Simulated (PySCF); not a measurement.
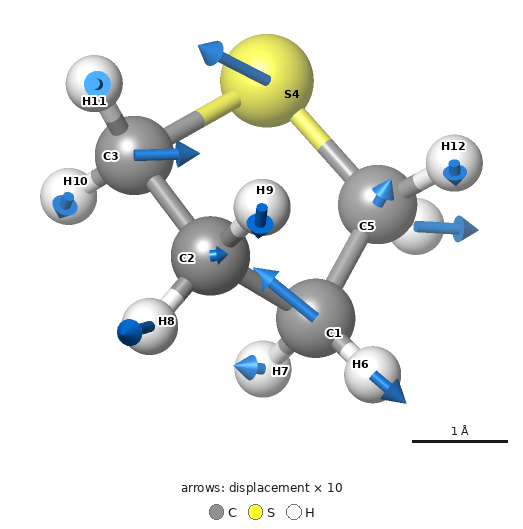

A relaxation of C₄H₈S. The starting structure is drawn; blue arrows show the displacements, 10 times their true length. The two geometries are superimposed by the best rigid fit.

A ball-and-stick model, seen at a tilt.

The start comes from MMFF94s. Its atoms were then displaced at random by about 0.03 Å.

Theory: PySCF 2.14.0, density-fitted response routines, PBE0-D3(BJ)/def2-SVP geometry optimisation, gas phase. 

Question: What happened in the run?

Answer: The atom that moves furthest after the best rigid fit is the S atom (0.11 Å). By element the largest moves are S 0.11 Å, C 0.09 Å, H 0.08 Å. Among the contacts that change: C–S 1.962 → 1.832 Å, C–H 0.985 → 1.102 Å, C–C 1.601 → 1.523 Å, C–H 1.027 → 1.102 Å. Among the angles between lasting bonds that change: H–C–H 113.8° → 108.1°, C–C–S 112.0° → 106.3°, H–C–H 112.6° → 107.5°. After 8 geometry steps the energy has fallen by 0.970 eV. The run took 62 s on 1 thread of Arm Neoverse N1, on a shared host.
